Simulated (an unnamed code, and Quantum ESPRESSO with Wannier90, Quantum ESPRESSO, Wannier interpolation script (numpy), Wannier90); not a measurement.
# free-standing square Nb monolayer, spacing 3.288 A in the unnamed code and in Quantum ESPRESSO with Wannier90

Aim: run one cell of free-standing square Nb monolayer, spacing 3.288 A through two programs and see how far the Hall conductivities agree.

Calculated with the unnamed code, and Quantum ESPRESSO with Wannier90; PBE, plane waves, spinors with spin–orbit coupling; Wannier interpolation.

## 1. The starting structure

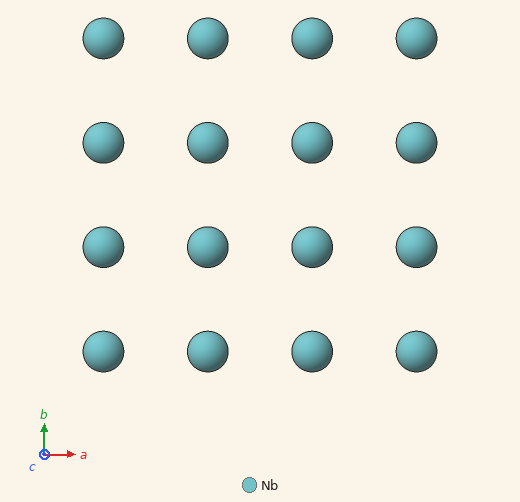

Start, viewed from above; niobium teal. 3×3×1 cells are drawn. Some periodic images of atoms are drawn too.

The cell holds 1 atom: 1 Nb. Its edges and angles: a = 3.288 Å, b = 3.288 Å, c = 14.000 Å, α = 90.0°, β = 90.0°, γ = 90.0°. model lattice. Vacuum lies along c.

 

## 2. Self-consistent run, the unnamed code

Anomalous and spin Hall currents need spin–orbit coupling here, so the states are spinors from the start. The run fixes the density and the energy scale for the windows of the Wannier step. With the coupling on, the direction of the moments lowers the symmetry and decides which components may be finite. A path through the zone is solved too, as a test for the model.

Starting order: parallel moments, majority spin along (0.00, 0.00, 1.00).

input.yaml reads:

```yaml
crystal:
  lattice:
    - [3.288, 0.0, 0.0]
    - [0.0, 3.288, 0.0]
    - [0.0, 0.0, 14.0]
  atoms:
    - { symbol: Nb, position: [0.0, 0.0, 0.5], spin: 1.0, spin_axis: [0.0, 0.0, 1.0] }
kpoints:
  mp_grid: { grid: [6, 6, 1] }
  band_path:
    path: [[0.0, 0.0, 0.0], [0.0, 0.5, 0.0], [0.5, 0.5, 0.0], [0.0, 0.0, 0.0]]
    npoints: 15
scf:
  occupations: { method: fermi_dirac, width: 0.05 }
  n_extra_bands: 15
  max_iter: 120
hamiltonian:
  xc: pbe
  pseudopotentials: { kind: nc_fr }
magnetization:
  noncollinear: true
  spin_orbit: true
basis:
  ecutwfc: 890.0
output:
  write_bands: true
  eigenvalues: true
checkpoint:
  write: ck
```

Run with:

```console
dft run input.yaml --threads 2 --pin off --max-ram 6144MiB --backend cpu --events-out ev --progress --plain --runs-dir out
```

Numbers of over 12 decimals in the logs are rounded to 6 here.

The log of the run:

```text
Warning: basis.ecutwfc = 890 eV is below the records' recommended 1115.666836 eV, and the density's cutoff is lower with it unless basis.ecutrho_ratio is high enough to keep the records' density cutoff: compare with a run at a higher cutoff
scf.n_extra_bands = 15 over 13 filled bands (N_el = 13.0): the run solves 28 bands
Engine: dft, aarch64-unknown-linux-gnu
Pseudopotentials: kind: nc_fr
[...]
k-point 0: bands = [... 9 lower, -4.0919, -3.0851, -2.3737, -2.0384, -0.7644, -0.6186, -0.5359, -0.4684, ... 11 higher]
  k-point 1: bands = [... 9 lower, -3.6036, -2.7774, -2.2066, -1.7390, -1.6380, -0.5288, -0.2735, -0.1575, ... 11 higher]
  k-point 2: bands = [... 9 lower, -2.6076, -2.4328, -2.0366, -1.5435, -0.8755, -0.7882, -0.4625, -0.4292, ... 11 higher]
  k-point 9: bands = [... 9 lower, -2.4226, -2.1909, -2.1246, -1.2504, -0.5180, -0.4878, 0.9645, 1.3909, ... 11 higher]
[key lines of the parts left out:]
SCF converged after 18 iterations
Magnetization: |M| = 2.6185 μB,  M = (-0.0000, -0.0000, +2.6185) μB
Free energy (F): -1690.548030 eV
Fermi energy:    -1.381491 eV
```

Elapsed: 61 s, on 2 threads of Arm Neoverse V2, shared host; peak memory 0.9 GiB; 2 min of CPU time.

Numbers from this step:

```
Fermi energy  : -1.381 eV
magnetization : 2.619 μB
```

The run ends ferromagnetic, in the typed pattern.

The cutoff lies under the one recommended for these potentials, to save time; total energies need not be converged at it.

## 3. The Wannier set

Hall sums need up to millions of k-points, far too many to solve directly. Wannier functions carry the Hamiltonian from a coarse mesh to any point. States in the frozen window are kept exactly on the mesh, and the wide outer window gives the s and p orbitals states to project on.

Trial orbitals: Nb 5s, Nb 5p and Nb 4d (18 spinor functions). The windows are counted from the Fermi energy of the run before: outer to 38.0 eV above it, frozen to 3.0 eV.

input.yaml, the sections that differ from step 2:

```yaml
kpoints:
  mp_grid: { grid: [6, 6, 1] }
checkpoint:
  read: ck
  post_process_only: true
output:
  wannier:
    kmesh: [4, 4, 1]
    projections:
      - { species: Nb, l: s, shell: 5 }
      - { species: Nb, l: p, shell: 5 }
      - { species: Nb, l: d, shell: 4 }
    seedname: w
    disentanglement:
      window: [-5.1, 36.62]
      frozen_window: [-5.1, 1.62]
      conv_tol: 1.0e-07
      mix: 1.0
    minimise: true
    conv_tol: 1.0e-05
    max_iter: 1500
    write_tb: true
    ahc: { kmesh: [16, 16, 1], sigma_tolerance_s_per_cm: 25.0 }
# crystal, scf, hamiltonian, magnetization, basis: as in step 2
```

The log of the run:

```text
[...]
Nb: the file doesn't list 5p, so it is added from the neutral free atom
[...]
Crystal: 1 atoms, lattice volume = 151.353 Å³
Basis set: ecut = 890 eV, 9061 PW (Γ)
Bands: 28, of which v1, the nominal top of the filled ones, is band 13 counted from 1 (12 counted from 0)
Symmetry: 8 space group operations + 8 with time reversal
[...]
k-points: 10 of 36 (time reversal used)
[...]
WARN: <dir> 46 periodic images of 46 elements of H(R) lie 4.88e-4 to 1.95e-3 Å beyond their element's nearest image, near the 9.77e-4 Å window within which an element is shared among its images; whether they share it moves the interpolated H(k) by 8.3e-2 eV (Frobenius norm, root mean square over the Brillouin zone); at the model's own mesh points H(k) does not change
[key lines of the parts left out:]
Magnetization: |M| = 2.6185 μB,  M = (-0.0000, +0.0000, +2.6185) μB
Free energy (F): -1690.548030 eV
Fermi energy:    -1.381491 eV
```

Elapsed: 7.2 min, on 2 threads; peak memory 2.4 GiB; 14 min of CPU time.

This step gave:

```
gauge-invariant spread                         : 21.29 Å²
total spread                                   : 27.07 Å²
line searches of the spread                    : 75
subspace iterations                            : 57
mean miss of frozen states between mesh points : 0.03817 eV
```

The run warns that some states missed the solver's threshold; the test on the path below shows whether that reached the model.

## 4. Sums over the zone

Now the model is summed over the zone. Several meshes show the convergence; the finer ones use the symmetry of the state to skip equivalent points.

A script picks the subspace from the projections, lowers the spread by a short descent, and takes spin and orbital operators from the orthonormalised projections. Pairs of states closer than 0.02 eV are damped in the spin and orbital sums (the key broadening serves the optics alone). Meshes are rounded to multiples of the Wannier mesh, and the results are averaged over the point group, which imposes its zeros and equalities. The tops of the windows are set anew from the energies on the Wannier mesh. The key l_leaves_out drops the listed p shells from the orbital operator. The cell holds 14.0 Å along the normal, vacuum included. Logs give S/cm of that cell; tables and results give the sheet's conductance, and components with a current or field along the normal have no meaning. The axis is that of the majority spin, which the programs print as a positive magnetization.

berry.in reads:

```
seed = w
model = projections
fermi_energy = -1.38149
temperature = 200
threads = 2
electrons = 5
moments = -0.000 -0.000 1.345
meshes = 48 48 1  108 108 1  160 160 1
reduce_mesh = true
outer_window = -5.1 36.46
frozen_window = -5.1 1.62
subspace_iterations = 15
spread_steps = 150
start = atomic
l_leaves_out = 2  # p shells of the metals
broadening = 0.1
plane = -0.5 -0.5 -0.0  1 0 0  0 1 0
plane_points = 61
node_window = 0.2
node_mesh = 14
tight_binding_limit = true
bands_file = bands.tsv
path = 0 0 0  0 0.5 0  0.5 0.5 0  0 0 0
check_window = 1.5
```

Run with:

```console
python berry.py berry.in
```

The log of the run:

```text
Wannier interpolation of Berry-phase quantities

 bands 186, functions 18, k-points 16 (4 4 1), neighbours 6
 states in the outer window: 143 to 177; frozen: 9 to 14
 subspace: Omega_I = 20.9014 A^2 after 15 iterations; least singular value of the projections 8.95e-02; spread descent 150 steps; share on the trial orbitals 0.9461
 total spread 26.8047 A^2
   n      centre (A)                     spread (A^2)
   1    0.4515   -0.4450    6.5230     1.5154
   2   -0.5922   -0.5887    6.8498     1.3782
   3    0.3469   -0.4985    7.6248     1.6010
   4    0.0292   -0.0260    8.1307     1.7173
   5   -0.5490   -0.4433    6.3848     1.6339
   6    0.5905   -0.5833    6.8005     1.3819
[...]
sums are averaged over 16 operations of the point group (8 with time reversal)
 Fermi level of the model for 5 electrons at 200 K: -1.3781 eV (+3 meV from the typed one)

 bands on the path within 1.5 eV of the Fermi level: miss against the run's own, r.m.s. 34.2 meV, largest 173 meV (685 levels)
 model ready after 4 s

 anomalous Hall conductivity at the Fermi level (S/cm)
   mesh            T = 0: yz          zx          xy    |  T: yz          zx          xy       seconds   points summed
   48   48    1          0.0         0.0      -131.4  |         0.0         0.0      -155.5       0.7      2304
  108  108    1          0.0         0.0      -121.5  |         0.0         0.0      -150.0       0.6      1680
  160  160    1          0.0         0.0      -124.7  |         0.0         0.0      -147.8       1.1      3696
 mesh 48 48 1: spin Hall z:xy x:yz y:zx    -106.5      -0.6     -10.9; orbital     987.4    -207.4      84.0; Nernst   0.000   0.000   1.093
 mesh 108 108 1: spin Hall z:xy x:yz y:zx     -96.4      -0.5     -11.3; orbital     996.9    -207.9      88.9; Nernst   0.000   0.000   1.269
 mesh 160 160 1: spin Hall z:xy x:yz y:zx     -95.5      -0.5     -11.3; orbital     996.0    -208.0      86.1; Nernst   0.000   0.000   1.206
 without the off-diagonal position elements, mesh 108 108 1, at T:         0.0         0.0      -173.3
 largest part removed by the averaging on the shifted mesh 48 48 1 (noise of model and mesh): ahc 0, shc 4, ohc 88

 at the Fermi level, T = 200 K: states below 5.000, density of states 2.143 /eV a cell
 anomalous Nernst conductivity yz zx xy (A/(m K)):     0.000     0.000     1.206
 plasma energies xx yy zz (eV):    3.067    3.067    0.000
 spin moment of the model (muB):    0.000    0.000    2.610
 orbital moment about the atoms (muB):   0.0000   0.0000  -0.0701
 spin Hall conductivity ((hbar/e) S/cm); rows current, columns field
   x         0.0        0.0        0.0
             0.0        0.0       -0.5
             0.0       11.3        0.0
   y         0.0        0.0        0.5
             0.0        0.0        0.0
           -11.3        0.0        0.0
   z         0.0      -95.5        0.0
            95.5        0.0        0.0
             0.0        0.0        0.0
 orbital (atom-centred) Hall conductivity ((hbar/e) S/cm); rows current, columns field
   x         0.0        0.0        0.0
             0.0        0.0     -208.0
             0.0      -86.1        0.0
   y         0.0        0.0      208.0
             0.0        0.0        0.0
            86.1        0.0        0.0
   z         0.0      996.0        0.0
          -996.0        0.0        0.0
             0.0        0.0        0.0
[...]
curvature map on 61 x 61 points: largest |Omega| x y z (A^2)        1.3        0.6      136.8

 touching points of neighbouring bands within 0.2 eV: 0 found (0 s; the search isn't exhaustive)
    k (fractional)              lower band  E-EF (eV)  Chern number

 done after 8 s
```

Elapsed: 8.5 s, on 2 threads; peak memory 0.3 GiB.

The model follows the run's bands within 1.5 eV of the Fermi energy to 34 meV r.m.s. and 173 meV at worst, inside the 50 and 400 meV that were set as limits.

On the meshes from coarse to fine the Hall conductance at 200 K reads -0.562, -0.542 and -0.534 e²/h. The last step changes it by about 1 %, so at the Fermi energy the sum has settled for this model.

On the meshes from coarse to fine the spin Hall component z:xy at 200 K reads -0.385, -0.348 and -0.345 (hbar/e) e²/h. The last step changes it by under 1 %.

T = 200 K, mesh [160, 160, 1]. Anomalous Hall conductivity, xy against shift of the Fermi energy, zero at the neutral filling:

```
shift of the Fermi energy (eV)  anomalous Hall conductivity, xy (e²/h)
                          -1.4                                  0.0320
                          -1.2                                   0.220
                          -1.0                                   0.147
                          -0.8                                    0.83
                          -0.6                                   0.708
                          -0.4                                  -0.339
                          -0.2                                   0.491
                           0.0                                  -0.534
                           0.2                                   0.224
                           0.4                                  -0.301
                           0.6                                  -0.902
                           0.8                                   -1.24
                           1.0                                   0.023
                           1.2                                  -0.373
                           1.4                                  -0.281
```

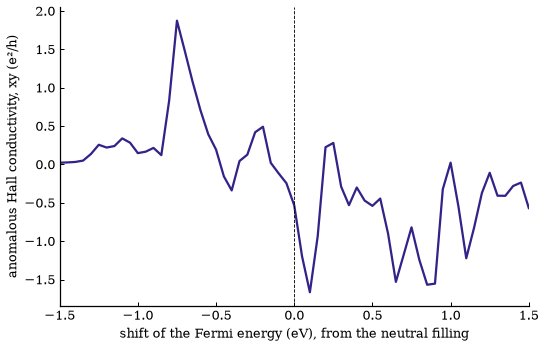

Anomalous Hall conductivity, xy, plotted against shift of the Fermi energy.

T = 200 K, mesh [160, 160, 1]. The spin Hall conductivity, z:xy by shift of the Fermi energy, zero at the neutral filling:

```csv
shift of the Fermi energy (eV),"spin Hall conductivity, z:xy ((hbar/e) e²/h)"
-1.4,-0.0140
-1.2,-0.120
-1.0,-0.17
-0.8,-0.79
-0.6,-0.362
-0.4,-0.137
-0.2,-0.312
0.0,-0.345
0.2,0.028
0.4,0.133
0.6,0.473
0.8,0.697
1.0,0.154
1.2,0.0530
1.4,0.0160
```

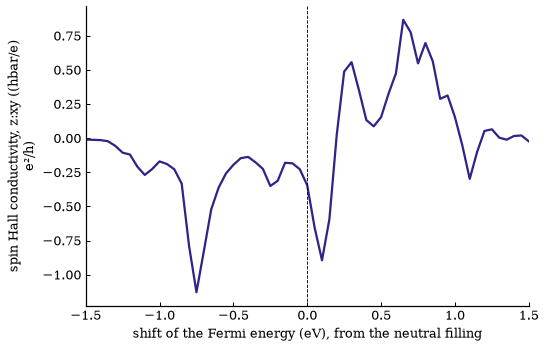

Spin Hall conductivity, z:xy, plotted against shift of the Fermi energy.

## 5. Self-consistent run, Quantum ESPRESSO

The second program starts from the same cell and the same pattern of moments (typed as fractions of the valence charge, somewhat larger).

Starting order: parallel moments, majority spin along (0.00, 0.00, 1.00).

scf.in reads:

```
&control
  calculation = 'scf', prefix = 'w', outdir = './tmp', pseudo_dir = './pseudo'
/
&system
  ibrav = 0, nat = 1, ntyp = 1
  ecutwfc = 70
  occupations = 'smearing', smearing = 'fd', degauss = 0.003675
  nbnd = 29
  noncolin = .true., lspinorb = .true.
  starting_magnetization(1) = 0.115, angle1(1) = 0.0000, angle2(1) = 0.0000
/
&electrons
  conv_thr = 1e-09, mixing_beta = 0.4, mixing_mode = 'plain', electron_maxstep = 100
/
CELL_PARAMETERS angstrom
 3.28800000 0.00000000 0.00000000
 0.00000000 3.28800000 0.00000000
 0.00000000 0.00000000 14.00000000
ATOMIC_SPECIES
 Nb 1.0 Nb.upf
ATOMIC_POSITIONS crystal
 Nb 0.00000000 0.00000000 0.50000000
K_POINTS automatic
 6 6 1 0 0 0
```

Run with:

```console
OMP_NUM_THREADS=1 mpirun -n 2 pw.x -nk 2 -in scf.in > scf.out
```

The log of the run:

```text
[excerpt: banner, timings and solver notes left out]
Program PWSCF v.7.5 starts
     bravais-lattice index     =            0
     lattice parameter (alat)  =       6.2134  a.u.
     unit-cell volume          =    1021.3821 (a.u.)^3
     number of atoms/cell      =            1
     number of atomic types    =            1
     number of electrons       =        13.00
     number of Kohn-Sham states=           29
[...]
Called by *egterg:
     Called by h_psi:
     General routines
     Parallel routines
=------------------------------------------------------------------------------=
   JOB DONE.
=------------------------------------------------------------------------------=
=------------------------------------------------------------------------------=
   JOB DONE.
=------------------------------------------------------------------------------=
[key lines of the parts left out:]
total magnetization       =    -0.00     0.00     2.62 Bohr mag/cell
!    total energy              =    -124.25444391 Ry
the Fermi energy is    -1.3776 ev
convergence has been achieved in  15 iterations
```

Read from the output:

| Quantity | Value |
| --- | --- |
| Fermi energy | -1.378 eV |
| magnetization | 0, 0, 2.62 μB |
| absolute magnetization | 2.62 μB |

The run ends ferromagnetic, in the typed pattern.

## 6. Non-self-consistent run

This interface needs every point of a uniform mesh, without symmetry, and many empty states for the outer window.

nscf.in reads:

```
&control
  calculation = 'nscf', prefix = 'w', outdir = './tmp', pseudo_dir = './pseudo', verbosity = 'low'
/
&system
  ibrav = 0, nat = 1, ntyp = 1
  ecutwfc = 70
  occupations = 'smearing', smearing = 'fd', degauss = 0.003675
  nbnd = 89
  noncolin = .true., lspinorb = .true.
  starting_magnetization(1) = 0.115, angle1(1) = 0.0000, angle2(1) = 0.0000
  nosym = .true., noinv = .true.
/
&electrons
  conv_thr = 1e-09, mixing_beta = 0.4, mixing_mode = 'plain', electron_maxstep = 100, diago_full_acc = .true.
/
CELL_PARAMETERS angstrom
 3.28800000 0.00000000 0.00000000
 0.00000000 3.28800000 0.00000000
 0.00000000 0.00000000 14.00000000
ATOMIC_SPECIES
 Nb 1.0 Nb.upf
ATOMIC_POSITIONS crystal
 Nb 0.00000000 0.00000000 0.50000000
K_POINTS crystal
16
 0.0000000000 0.0000000000 0.0000000000 0.06250000
 0.0000000000 0.2500000000 0.0000000000 0.06250000
 0.0000000000 0.5000000000 0.0000000000 0.06250000
 ... (the rest of the uniform mesh)
```

Run with:

```console
OMP_NUM_THREADS=1 mpirun -n 2 pw.x -nk 2 -in nscf.in > nscf.out
```

The log of the run:

```text
[excerpt: banner, timings and solver notes left out]
[banner, memory and clock lines left out]
     bravais-lattice index     =            0
     lattice parameter (alat)  =       6.2134  a.u.
     unit-cell volume          =    1021.3821 (a.u.)^3
     number of atoms/cell      =            1
     number of atomic types    =            1
     number of electrons       =        13.00
     number of Kohn-Sham states=           89
     kinetic-energy cutoff     =      70.0000  Ry
     charge density cutoff     =     280.0000  Ry
[...]
14.5626  14.6215  15.2330  15.3786  15.5922  15.8628  15.9984  16.2327
    16.4153  16.4960  16.9584  17.0254  17.7550  17.9334  18.3878  18.6029
    18.7140  19.3808  19.3940  19.6018  19.8589  19.8634  19.9316  20.2873
    20.5744  20.6002  20.7105  20.9520  21.2795  21.4042  21.7585  21.8260
    22.2606
     the Fermi energy is    -1.4402 ev
     (compare with:    -1.3776 eV, computed in scf)
     XML data file, pseudopotentials, collected wavefunctions
```

## 7. Overlaps, projections and spin matrices

Overlaps between neighbouring points give spreads and the position operator; the spin matrices serve the spin current.

pw2wan.in reads:

```
&inputpp
  outdir = './tmp', prefix = 'w', seedname = 'w'
  write_mmn = .true., write_amn = .true., write_spn = .true., spn_formatted = .true.
/
```

Run with:

```console
OMP_NUM_THREADS=1 mpirun -n 2 pw2wannier90.x -in pw2wan.in > pw2wannier90.out
```

The log of the run:

```text
[excerpt: banner, timings and solver notes left out]
[banner, memory and clock lines left out]
     Reading nscf_save data
     ./tmp/w.save/
     IMPORTANT: XC functional enforced from input :
     Exchange-correlation= PBE
                           (   1   4   3   4   0   0   0)
     Any further DFT definition will be discarded
     Please, verify this is what you really want
     Reading collected, re-writing distributed wavefunctions
      Spin CASE ( non-collinear )
  Wannier mode is: standalone
  -----------------
  *** Reading nnkp
  -----------------
[...]
0.000000    0.000000    2.128954  1  1  1    1.000000
[... cut ...]
  *** Compute  A projections
  Number of local k points =       16
  AMN calculated
  ---------------
  *** Compute  M
  ---------------
  Number of local k points =       16
  MMN calculated
  ------------------
  *** Compute  Spin
  ------------------
  Number of local k points =       16
  SPIN calculated
  *** Orbital terms are not computed
  *** SHC terms are not computed
  ----------------
  *** Write bands
  ----------------
  *** Plot info is not printed
  *** Parity info is not printed
  ------------
  *** Stop pp
  ------------
     Internal routines:
     Internal routines:
```

Hardware: 2 MPI ranks.

[end of part 1 of 2]

[Logs and program files are shortened in this print: banners, set-up blocks, solver, clock and traceback lines can be left out without a mark of their own.]

[Logs are printed without paths, hosts, clocks, repeated set-up lines and the standing remarks that a program may print on its own settings, such as how far it seeks lower states.]

[Hosts, paths, dates, database ids (printed as entryN), source tags and the programs' standing remarks are cut or masked in the printed files.]

[Where a cell is said to come from a database of computed structures, the database is the Materials Project.]

[Lattice constants of own cells that a recipe calls measured were typed without a cited source.]
